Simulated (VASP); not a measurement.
Ni: workfunction calculation (part 1 of 3)

System: Ni (slab, 9 atoms in the cell).
Method: Kohn-Sham DFT of a periodic cell, PBE with D3(BJ), VASP PAW PBE potentials, recommended (VASP 6.6.1).

The run did not end well. It belongs to a series of runs on one base structure; here: ladder = pbe-d3bj.

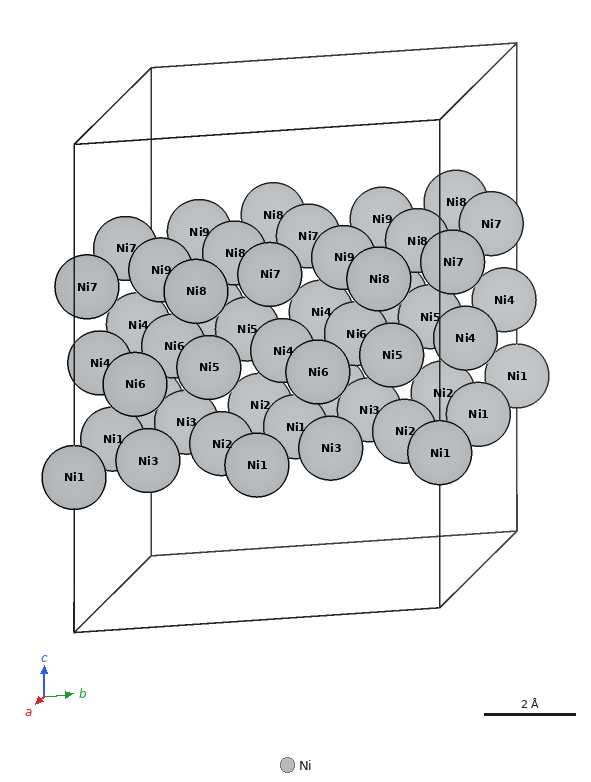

Figure 1. The structure as given in the input (spheres-only view of the 2 × 2 repeat of the cell, with the vacuum cut short, seen slightly off an axis; atoms are numbered from 1 in the order of the input).

## INCAR
```
ALGO = Normal
DIPOL = 0.5 0.5 0.500
EDIFF = 1E-7
ENCUT = 520
GGA = PE
IDIPOL = 3
ISIF = 2
ISMEAR = 1
ISPIN = 2
IVDW = 12
KPAR = 2
LASPH = True
LCHARG = True
LDIPOL = True
LELF = True
LMAXMIX = 4
LORBIT = 11
LREAL = False
LVACPOTAV = True
LVHAR = True
LWAVE = False
MAGMOM = 0.7 0.7 0.7 0.7 0.7 0.7 0.7 0.7 0.7
NELM = 100
PREC = Accurate
SIGMA = 0.1
```

## KPOINTS
```
k-points
0
Gamma
  9 9 1
```

## POSCAR
```
Ni                                      
1.0
    3.6878305700      2.1291700200      0.0000000000
   -3.6878305700      2.1291700200      0.0000000000
    0.0000000000      0.0000000000     27.9347905100
  Ni            
     9
Selective dynamics
Direct
     0.0000000000000000    0.0000000000000000    0.4281399600000029   F   F   F
     0.3333330000000032    0.6666669999999968    0.4281399600000029   F   F   F
     0.6666669999999968    0.3333330000000032    0.4281399600000029   F   F   F
     0.3333330000000032    0.0000000000000000    0.5000000870835845   T   T   T
     0.6666669999999968    0.6666669999999968    0.5000000870835845   T   T   T
     1.0000000000000000    0.3333330000000032    0.5000000870835845   T   T   T
     0.6666669999999968    1.0000000000000000    0.5718190929586586   T   T   T
     1.0000000000000000    0.6666669999999968    0.5718190929586586   T   T   T
     0.3333330000000032    0.3333330000000032    0.5718190929586586   T   T   T
```

Launched with:
```bash
cat potpaw_PBE.64/Ni/POTCAR > POTCAR
mpirun -np 2 vasp_std > vasp.out
```

## OSZICAR
```
N       E                     dE             d eps       ncg     rms          rms(c)
DAV:   1     0.605002377687E+03    0.60500E+03   -0.37708E+04  2736   0.148E+03
DAV:   2    -0.160888239695E+02   -0.62109E+03   -0.59834E+03  2766   0.340E+02
DAV:   3    -0.530289067674E+02   -0.36940E+02   -0.35266E+02  3059   0.121E+02
DAV:   4    -0.537326842755E+02   -0.70378E+00   -0.70035E+00  3188   0.186E+01
DAV:   5    -0.537439923663E+02   -0.11308E-01   -0.11306E-01  3869   0.156E+00    0.289E+01
DAV:   6    -0.553858705673E+02   -0.16419E+01   -0.98872E+01  2978   0.120E+02    0.431E+01
DAV:   7    -0.554829938695E+02   -0.97123E-01   -0.61774E+01  3052   0.155E+02    0.336E+01
DAV:   8    -0.451115175653E+02    0.10371E+02   -0.16243E+01  3741   0.611E+01    0.740E+00
DAV:   9    -0.471390383400E+02   -0.20275E+01   -0.10929E+01  3549   0.468E+01    0.208E+01
DAV:  10    -0.458247834638E+02    0.13143E+01   -0.47690E+00  3352   0.452E+01    0.110E+01
DAV:  11    -0.454295034501E+02    0.39528E+00   -0.14435E+00  3380   0.226E+01    0.475E+00
DAV:  12    -0.454122925249E+02    0.17211E-01   -0.49679E-01  2956   0.712E+00    0.276E+00
DAV:  13    -0.454288861359E+02   -0.16594E-01   -0.78570E-02  3268   0.273E+00    0.268E+00
DAV:  14    -0.454281803007E+02    0.70584E-03   -0.26416E-02  2935   0.264E+00    0.140E+00
DAV:  15    -0.454355789882E+02   -0.73987E-02   -0.51631E-02  4091   0.339E+00    0.136E+00
DAV:  16    -0.454376010288E+02   -0.20220E-02   -0.15107E-02  3181   0.174E+00    0.980E-01
DAV:  17    -0.454365908100E+02    0.10102E-02   -0.80084E-03  3734   0.153E+00    0.327E-01
DAV:  18    -0.454359574512E+02    0.63336E-03   -0.39623E-03  3233   0.691E-01    0.172E-01
DAV:  19    -0.454319209774E+02    0.40365E-02   -0.27742E-03  2813   0.484E-01    0.145E-01
DAV:  20    -0.454246152985E+02    0.73057E-02   -0.17805E-03  2841   0.512E-01    0.193E-01
DAV:  21    -0.454226275881E+02    0.19877E-02   -0.62272E-04  2943   0.270E-01    0.145E-01
DAV:  22    -0.454250300973E+02   -0.24025E-02   -0.49671E-04  2751   0.192E-01    0.129E-01
DAV:  23    -0.454301765798E+02   -0.51465E-02   -0.25372E-04  3103   0.169E-01    0.113E-01
DAV:  24    -0.454353527666E+02   -0.51762E-02   -0.39037E-04  2878   0.216E-01    0.586E-02
DAV:  25    -0.454392522083E+02   -0.38994E-02   -0.19682E-04  2957   0.939E-02    0.621E-02
DAV:  26    -0.454418978056E+02   -0.26456E-02   -0.35234E-04  2947   0.125E-01    0.275E-02
DAV:  27    -0.454432093870E+02   -0.13116E-02   -0.11754E-04  2788   0.542E-02    0.175E-02
DAV:  28    -0.454439380655E+02   -0.72868E-03   -0.26837E-05  2742   0.295E-02    0.122E-02
DAV:  29    -0.454447502410E+02   -0.81218E-03   -0.34060E-05  2784   0.269E-02    0.243E-02
DAV:  30    -0.454450888260E+02   -0.33859E-03   -0.10846E-05  2893   0.367E-02    0.554E-03
DAV:  31    -0.454454594170E+02   -0.37059E-03   -0.69080E-06  2820   0.993E-03    0.566E-03
DAV:  32    -0.454457918249E+02   -0.33241E-03   -0.33098E-06  2725   0.638E-03    0.640E-03
DAV:  33    -0.454460253559E+02   -0.23353E-03   -0.12890E-06  2411   0.482E-03    0.761E-03
DAV:  34    -0.454461527144E+02   -0.12736E-03   -0.51479E-07  2176   0.747E-03    0.362E-03
DAV:  35    -0.454462513023E+02   -0.98588E-04   -0.52319E-07  2040   0.726E-03    0.251E-03
DAV:  36    -0.454463216817E+02   -0.70379E-04   -0.51570E-07  2395   0.315E-03    0.186E-03
DAV:  37    -0.454463541835E+02   -0.32502E-04   -0.25800E-07  2019   0.131E-03    0.130E-03
DAV:  38    -0.454463643832E+02   -0.10200E-04   -0.41986E-08  1911   0.108E-03    0.822E-04
DAV:  39    -0.454463690755E+02   -0.46923E-05   -0.15974E-08  1726   0.102E-03    0.336E-04
DAV:  40    -0.454463727465E+02   -0.36710E-05   -0.14265E-08  1728   0.776E-04    0.352E-04
DAV:  41    -0.454463753816E+02   -0.26351E-05   -0.14683E-08  1727   0.835E-04    0.165E-04
DAV:  42    -0.454463761710E+02   -0.78941E-06   -0.32250E-09  1691   0.471E-04    0.158E-04
DAV:  43    -0.454463767738E+02   -0.60275E-06   -0.13333E-09  1664   0.174E-04    0.181E-04
DAV:  44    -0.454463775805E+02   -0.80675E-06   -0.25985E-09  1666   0.434E-04    0.159E-04
DAV:  45    -0.454463777535E+02   -0.17297E-06   -0.30494E-10  1659   0.210E-04    0.121E-04
DAV:  46    -0.454463778299E+02   -0.76434E-07    0.18907E-10  1628   0.110E-04
   1 F= -.48243010E+02 E0= -.48245100E+02  d E =0.627042E-02  mag=     6.3989
```

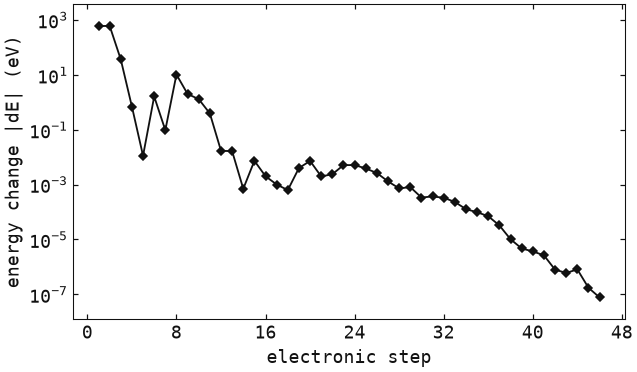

Figure 2. Convergence of the self-consistent field: energy change |dE| against the electronic step. It takes 46 electronic steps. The density is held fixed in the first few steps, and dE rises again when its update begins.

## Parts of OUTCAR
```
EDIFF = 1E-7
   ENCUT = 520
   GGA = PE
   ISIF = 2
   ISMEAR = 1
   ISPIN = 2
   IVDW = 12
   LASPH = True
   LORBIT = 11
   LREAL = False
   NELM = 100
   PREC = Accurate
 IVDW          = 12
 VDW_S6        =  1.00000000  s6, scaling of the dipole-dipole dispersion
 VDW_S8        =  0.78750002  s8, scaling of the dipole-quadrupole dispersion
 VDW_A1        =  0.42890000  a1, scaling of the critical radii
 VDW_A2        =  4.44070005  a2, offset of the critical radii
 VDW_RADIUS    = 50.20216178  two-body interaction cutoff (in Angstroms)
 VDW_CNRADIUS  = 21.16708996  CN, coordination number cutoff (in Angstroms)

 ion  position               nearest neighbor table
   1  0.000  0.000  0.428-   4 2.46   6 2.46   5 2.46   3 2.46   2 2.46   2 2.46   3 2.46   3 2.46
                             2 2.46
   2  0.333  0.667  0.428-   4 2.46   1 2.46   3 2.46   3 2.46   6 2.46   5 2.46   1 2.46   1 2.46
                             3 2.46
   3  0.667  0.333  0.428-   6 2.46   1 2.46   2 2.46   2 2.46   4 2.46   5 2.46   1 2.46   1 2.46
                             2 2.46
   4  0.333  0.000  0.500-   9 2.46   8 2.46   7 2.46   2 2.46   1 2.46   6 2.46   5 2.46   3 2.46
                             5 2.46   6 2.46   6 2.46   5 2.46
   5  0.667  0.667  0.500-   7 2.46   8 2.46   9 2.46   1 2.46   4 2.46   6 2.46   3 2.46   2 2.46
                             6 2.46   4 2.46   4 2.46   6 2.46
   6  0.000  0.333  0.500-   9 2.46   7 2.46   8 2.46   3 2.46   1 2.46   4 2.46   5 2.46   2 2.46
                             5 2.46   4 2.46   4 2.46   5 2.46
   7  0.667  0.000  0.572-   5 2.46   6 2.46   4 2.46   8 2.46   9 2.46   9 2.46   8 2.46   8 2.46
                             9 2.46
   8  0.000  0.667  0.572-   5 2.46   4 2.46   6 2.46   7 2.46   9 2.46   9 2.46   7 2.46   7 2.46
                             9 2.46
   9  0.333  0.333  0.572-   4 2.46   6 2.46   5 2.46   8 2.46   7 2.46   7 2.46   8 2.46   7 2.46
                             8 2.46

  LATTYP: Found a hexagonal cell.
 ALAT       =     4.2583399685
 C/A-ratio  =     6.5600188611

  Lattice vectors:

 A1 = (   3.6878305700,   2.1291700200,   0.0000000000)
 A2 = (  -3.6878305700,   2.1291700200,   0.0000000000)
 A3 = (   0.0000000000,   0.0000000000,  27.9347905100)

Analysis of symmetry for initial positions (statically):
=====================================================================
 Subroutine PRICEL returns following result:

  LATTYP: Found a hexagonal cell.
 ALAT       =     2.4585512961
 C/A-ratio  =    11.3622972010

  Lattice vectors:

 A1 = (  -1.2292719396,  -2.1291700200,   0.0000000000)
 A2 = (   2.4585512548,   0.0000000000,   0.0000000000)
 A3 = (   0.0000000000,   0.0000000000,  27.9347905100)

   3 primitive cells build up your supercell.

 Routine SETGRP: Setting up the symmetry group for a
 hexagonal supercell.

 Subroutine GETGRP returns: Found  6 space group operations
 (whereof  6 operations were pure point group operations)
 out of a pool of 24 trial point group operations.

The static configuration has the point symmetry C_3v.

Analysis of symmetry for dynamics (positions and initial velocities):
=====================================================================
 Subroutine PRICEL returns following result:

  LATTYP: Found a hexagonal cell.
 ALAT       =     2.4585512961
 C/A-ratio  =    11.3622972010

  Lattice vectors:

 A1 = (  -1.2292719396,  -2.1291700200,   0.0000000000)
 A2 = (   2.4585512548,   0.0000000000,   0.0000000000)
 A3 = (   0.0000000000,   0.0000000000,  27.9347905100)

   3 primitive cells build up your supercell.

 Routine SETGRP: Setting up the symmetry group for a
 hexagonal supercell.

 Subroutine GETGRP returns: Found  6 space group operations
 (whereof  6 operations were pure point group operations)
 out of a pool of 24 trial point group operations.

The dynamic configuration has the point symmetry C_3v.

Analysis of constrained symmetry for selective dynamics:
=====================================================================
 Subroutine PRICEL returns following result:

  LATTYP: Found a hexagonal cell.
 ALAT       =     2.4585512961
 C/A-ratio  =    11.3622972010

  Lattice vectors:

 A1 = (  -1.2292719396,  -2.1291700200,   0.0000000000)
 A2 = (   2.4585512548,   0.0000000000,   0.0000000000)
 A3 = (   0.0000000000,   0.0000000000,  27.9347905100)

   3 primitive cells build up your supercell.

 Routine SETGRP: Setting up the symmetry group for a
 hexagonal supercell.

 Subroutine GETGRP returns: Found  6 space group operations
 (whereof  6 operations were pure point group operations)
 out of a pool of 24 trial point group operations.

The constrained configuration has the point symmetry C_3v.

Analysis of structural, dynamic, and magnetic symmetry:
=====================================================================
 Subroutine PRICEL returns following result:

  LATTYP: Found a hexagonal cell.
 ALAT       =     2.4585512961
 C/A-ratio  =    11.3622972010

  Lattice vectors:

 A1 = (  -1.2292719396,  -2.1291700200,   0.0000000000)
 A2 = (   2.4585512548,   0.0000000000,   0.0000000000)
 A3 = (   0.0000000000,   0.0000000000,  27.9347905100)

   3 primitive cells build up your supercell.

 Routine SETGRP: Setting up the symmetry group for a
 hexagonal supercell.

 Subroutine GETGRP returns: Found  6 space group operations
 (whereof  6 operations were pure point group operations)
 out of a pool of 24 trial point group operations.

The overall configuration has the point symmetry C_3v.

 Subroutine INISYM returns: Found  6 space group operations
 (whereof  6 operations are pure point group operations),
 and found     3 'primitive' translations

----------------------------------------------------------------------------------------

                                     Primitive cell

  volume of cell :     146.2295

  direct lattice vectors                    reciprocal lattice vectors
    -1.229271940 -2.129170020  0.000000000     0.000000000 -0.469666579  0.000000000
     2.458551255  0.000000000  0.000000000     0.406743605 -0.234832585  0.000000000
     0.000000000  0.000000000 27.934790510     0.000000000  0.000000000  0.035797655

  length of vectors
     2.458551296  2.458551255 27.934790510     0.469666579  0.469666587  0.035797655

  position of ions in fractional coordinates (direct lattice)
     0.000000000  0.000000000  0.428139960
     0.666667000  0.333334000  0.500000087
     0.333333000  0.666669000  0.571819093

  ion indices of the primitive-cell ions
   primitive index   ion index
                 1           1
                 2           4
                 3           7

----------------------------------------------------------------------------------------

 KPOINTS: k-points

Automatic generation of k-mesh.
 Grid dimensions read from file:
 generate k-points for:    9    9    1

 Generating k-lattice:

  Cartesian coordinates                     Fractional coordinates (reciprocal lattice)
     0.015064563  0.026092588  0.000000000     0.111111111 -0.000000000  0.000000000
    -0.015064563  0.026092588  0.000000000    -0.000000000  0.111111111  0.000000000
     0.000000000  0.000000000  0.035797655     0.000000000  0.000000000  1.000000000

  Length of vectors
     0.030129125  0.030129125  0.035797655

  Shift w.r.t. Gamma in fractional coordinates (k-lattice)
     0.000000000  0.000000000  0.000000000

 Subroutine IBZKPT returns following result:
 ===========================================

 Found     12 irreducible k-points:

 Following reciprocal coordinates:
            Coordinates               Weight
  0.000000  0.000000  0.000000      1.000000
  0.111111  0.000000  0.000000      6.000000
  0.222222  0.000000  0.000000      6.000000
  0.333333  0.000000  0.000000      6.000000
  0.444444  0.000000  0.000000      6.000000
  0.111111  0.111111  0.000000      6.000000
  0.222222  0.111111  0.000000     12.000000
  0.333333  0.111111  0.000000     12.000000
  0.444444  0.111111  0.000000      6.000000
  0.222222  0.222222  0.000000      6.000000
  0.333333  0.222222  0.000000     12.000000
  0.333333  0.333333  0.000000      2.000000
```

Run time: the VASP run behind this lasted 11 min of wall time on 2 MPI ranks of AMD EPYC 9R45 (Zen 5). The host was shared, so the time is rough.
